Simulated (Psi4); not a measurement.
# C2H3S (SMILES C[C]=S) at UPBE0/aug-cc-pVDZ

What is the vertical ionisation energy of C2H3S at UPBE0/aug-cc-pVDZ? 

Program for the calculation: Psi4 1.11.

### 1 The system as given

The species is C2H3S (6 atoms), typed as a doublet with charge 0. As SMILES, `C[C]=S`. Geometry: relaxed at GFN2-xTB.

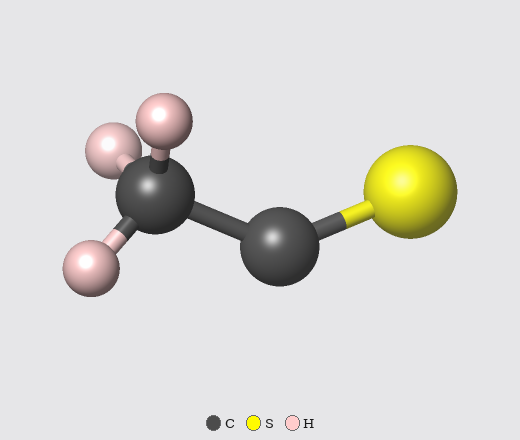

The structure, seen from a chosen angle (carbon dark grey, sulfur yellow, hydrogen pink).

### 2 Energy and forces at UPBE0/aug-cc-pVDZ

job.json reads:

```json
{
 "schema_name": "qcschema_input",
 "schema_version": 1,
 "molecule": {
  "schema_name": "qcschema_molecule",
  "schema_version": 2,
  "symbols": ["C", "C", "S", "H", "H", "H"],
  "geometry": [-0.65456334, 0.58547495, -0.44125105, 0.39092764, -1.68215861, 0.72459659, 2.98506808, -2.45343143, 1.96119557, -2.62080447, 0.30375458, -0.98840235, 0.4416101, 1.0673929, -2.12259707, -0.54223801, 2.17896761, 0.86645833],
  "molecular_charge": 0,
  "molecular_multiplicity": 2,
  "fix_symmetry": "c1",
  "fix_com": true,
  "fix_orientation": true
 },
 "driver": "gradient",
 "model": {
  "method": "pbe0",
  "basis": "aug-cc-pVDZ"
 },
 "keywords": {
  "reference": "uks",
  "puream": true,
  "e_convergence": 1e-09,
  "d_convergence": 1e-08,
  "scf_type": "pk",
  "dft_radial_points": 99,
  "dft_spherical_points": 590,
  "maxiter": 200,
  "scf_properties": ["MULLIKEN_CHARGES", "QUADRUPOLE", "MAYER_INDICES"]
 }
}
```

Launch:

```
$ psi4 --qcschema job.json -n 1 --memory 1600MB
```

stdout:

```text
Psi4 1.11 release

gradient() will perform analytic gradient computation.

   => Loading Basis Set <=

    Name: AUG-CC-PVDZ
    Role: ORBITAL
    Keyword: BASIS

         ---------------------------------------------------------
                                   SCF
                              UKS Reference
                        1 Threads,   1525 MiB Core
         ---------------------------------------------------------

  ==> Geometry <==

    Molecular point group: c1
    Full point group: C1

    Geometry (in Bohr), charge = 0, multiplicity = 2:

[... 90 lines left out ...]
    Weights Tolerance      =       1.00E-15
[... 52 lines left out ...]
   @UKS iter   3:  -475.87949944303023   -1.13444e+00   2.12960e-03 DIIS/ADIIS
[... 4 lines left out ...]
   @UKS iter   8:  -475.90739659854455   -1.26258e-05   1.08236e-05 DIIS
[... 4 lines left out ...]
   @UKS iter  13:  -475.90740312609324   -1.57587e-09   8.76754e-08 DIIS
[... 12 lines left out ...]
   @S^2 Expected:                7.500000000E-01
[... 48 lines left out ...]
  @UKS Final Energy:  -475.90740312622631
[... 7 lines left out ...]
    Empirical Dispersion Energy =           0.0000000000000000
[... 27 lines left out ...]
 Dipole Z            :        -31.1996867           30.8346613           -0.3650254
[... 175 lines left out ...]
    Radial Scheme          =       TREUTLER
    Pruning Scheme         =           NONE
    Nuclear Scheme         =       TREUTLER

    Blocking Scheme        =         OCTREE
    BS radius alpha        =              1
    Pruning alpha          =              1
    Radial Points          =             99
    Spherical Points       =            590
    Total Points           =         337372
    Total Blocks           =           2487
    Max Points             =            256
    Max Functions          =            100
    Weights Tolerance      =       1.00E-15

  -Total Gradient:
     Atom            X                  Y                   Z
    ------   -----------------  -----------------  -----------------
       1        0.006729496558     0.000428333954     0.001522353196
       2       -0.001498590275     0.004043186418    -0.001497772839
       3       -0.005588183362     0.003145636004    -0.003361741249
       4        0.005002667370    -0.001154101873     0.002200566401
       5       -0.003574319967    -0.001687409446     0.004772770182
       6       -0.001070440107    -0.004769711783    -0.003638002538

	total time  =         17 seconds =       0.28 minutes

    Psi4 run time: 0:01:06.54
```

The result, in JSON:

```text
{
 "driver": "gradient",
 "model": {
  "method": "pbe0",
  "basis": "aug-cc-pVDZ"
 },
 "success": true,
 "return_result": [0.006729496557947325, 0.00042833395397365304, 0.0015223531956146848, -0.001498590275275019, 0.004043186418080907, -0.0014977728390025181, -0.005588183361512289, 0.003145636004256089, -0.003361741249039152, 0.005002667370013009, -0.0011541018725601017, 0.002200566400974248, -0.003574319967462325, -0.0016874094460003486, 0.0047727701822934815, -0.001070440106857161, -0.004769711782899477, -0.003638002538139354],
 "properties": {
  "calcinfo_nbasis": 100,
  "calcinfo_nmo": 100,
  "calcinfo_nalpha": 16,
  "calcinfo_nbeta": 15,
  "calcinfo_natom": 6,
  "nuclear_repulsion_energy": 85.23647651432809,
  "return_energy": -475.9074031262263,
  "return_gradient": [0.006729496557947325, 0.00042833395397365304, 0.0015223531956146848, -0.001498590275275019, 0.004043186418080907, -0.0014977728390025181, -0.005588183361512289, 0.003145636004256089, -0.003361741249039152, 0.005002667370013009, -0.0011541018725601017, 0.002200566400974248, -0.003574319967462325, -0.0016874094460003486, 0.0047727701822934815, -0.001070440106857161, -0.004769711782899477, -0.003638002538139354],
  "scf_one_electron_energy": -822.757922190976,
  "scf_two_electron_energy": 289.86949023979446,
  "scf_xc_energy": -28.25544768937279,
  "scf_dipole_moment": [-0.35659267739470835, 0.6615864058171681, -0.365025421440226],
  "scf_total_energy": -475.9074031262263,
  "scf_total_gradient": [0.006729496557947325, 0.00042833395397365304, 0.0015223531956146848, -0.001498590275275019, 0.004043186418080907, -0.0014977728390025181, -0.005588183361512289, 0.003145636004256089, -0.003361741249039152, 0.005002667370013009, -0.0011541018725601017, 0.002200566400974248, -0.003574319967462325, -0.0016874094460003486, 0.0047727701822934815, -0.001070440106857161, -0.004769711782899477, -0.003638002538139354],
  "scf_iterations": 15
 }
}
```

Wall time 68 s (1 thread of Intel Xeon Platinum 8259CL at 2.50GHz (Skylake/Cascade Lake), shared host); peak memory 0.82 GiB.

### 3 The singlet cation

input.inp reads:

```
memory 1.6 GB

molecule molecule1 {
  1 1
  C
  C 1 1.458305
  S 2 1.574567 1 136.04332
  H 1 1.090265 2 111.21647 3 -177.48145
  H 1 1.092308 4 108.80891 2 120.80527
  H 1 1.092458 4 109.0075 5 117.39982
  units angstrom
  symmetry c1
  no_reorient
  no_com
}

set basis aug-cc-pVDZ
set puream true
set e_convergence 1e-09
set d_convergence 1e-08
set scf_type pk
set dft_radial_points 99
set dft_spherical_points 590

e, wfn = gradient('pbe0', return_wfn=True)
```

Launch:

```
$ psi4 -n 1 input.inp input.out
```

input.out:

```text
Psi4 1.11 release

gradient() will perform analytic gradient computation.

   => Loading Basis Set <=

    Name: AUG-CC-PVDZ
    Role: ORBITAL
    Keyword: BASIS

         ---------------------------------------------------------
                                   SCF
                              RKS Reference
                        1 Threads,   1525 MiB Core
         ---------------------------------------------------------

  ==> Geometry <==

    Molecular point group: c1
    Full point group: C1

    Geometry (in Angstrom), charge = 1, multiplicity = 1:

[... 141 lines left out ...]
   @RKS iter   1:  -475.31690801922008    1.33780e-01   7.35718e-03 ADIIS/DIIS
[... 3 lines left out ...]
   @RKS iter   5:  -475.61647814043857   -1.22311e-02   1.44323e-04 ADIIS/DIIS
[... 3 lines left out ...]
   @RKS iter   9:  -475.61663770423945   -2.68464e-08   3.38243e-07 DIIS
[... 3 lines left out ...]
  Energy and wave function converged.
[... 37 lines left out ...]
    One-Electron Energy =                -814.2402623370625179
[... 3 lines left out ...]
    VV10 Nonlocal Energy =                  0.0000000000000000
[... 17 lines left out ...]
 Dipole Z            :          4.9743352           -5.7738271           -0.7994919
[... 82 lines left out ...]
    Radial Scheme          =       TREUTLER
    Pruning Scheme         =           NONE
    Nuclear Scheme         =       TREUTLER

    Blocking Scheme        =         OCTREE
    BS radius alpha        =              1
    Pruning alpha          =              1
    Radial Points          =             99
    Spherical Points       =            590
    Total Points           =         337368
    Total Blocks           =           2492
    Max Points             =            256
    Max Functions          =            100
    Weights Tolerance      =       1.00E-15

  -Total Gradient:
     Atom            X                  Y                   Z
    ------   -----------------  -----------------  -----------------
       1       -0.000027389605    -0.038625172185    -0.003615313422
       2       -0.000421503885     0.103232492417    -0.018892540622
       3        0.000104578121    -0.063851630226     0.023313999781
       4       -0.000078365623    -0.005404136715     0.006806640825
       5        0.009175181049     0.001908477061    -0.003311610507
       6       -0.008752537221     0.002736866213    -0.004306753862

	total time  =         16 seconds =       0.27 minutes

    Psi4 run time: 0:00:44.78
```

It took 46 s on 1 thread of Intel Xeon Platinum 8259CL at 2.50GHz (Skylake/Cascade Lake), shared host; peak memory 0.82 GiB.

### 4 Summary of results

Level: UPBE0/aug-cc-pVDZ.

```
                                          quantity          value
                       doublet C2H3S: total energy  -475.90740 Eh
                      doublet C2H3S: dipole moment         2.12 D
 doublet C2H3S: HOMO energy (highest over α and β)       -5.53 eV
  doublet C2H3S: LUMO energy (lowest over α and β)       -2.15 eV
                               doublet C2H3S: ⟨S²⟩          0.757
           doublet C2H3S: largest force on an atom     0.372 eV/Å
                      singlet cation: total energy  -475.61664 Eh
                       singlet cation: HOMO energy      -15.87 eV
                       singlet cation: LUMO energy      -10.25 eV
                     singlet cation: HOMO–LUMO gap        5.62 eV
          singlet cation: largest force on an atom     5.397 eV/Å
vertical ionisation energy (to the singlet cation)       7.912 eV
```

**Reading.** Removing an electron at fixed nuclei costs 7.91 eV (182 kcal/mol). The largest force (doublet C2H3S) is 0.37 eV/Å: the shape isn't a stationary point for this species at this level. −ε(HOMO) before ionisation, 5.53 eV, is 2.39 eV below this ionisation energy.
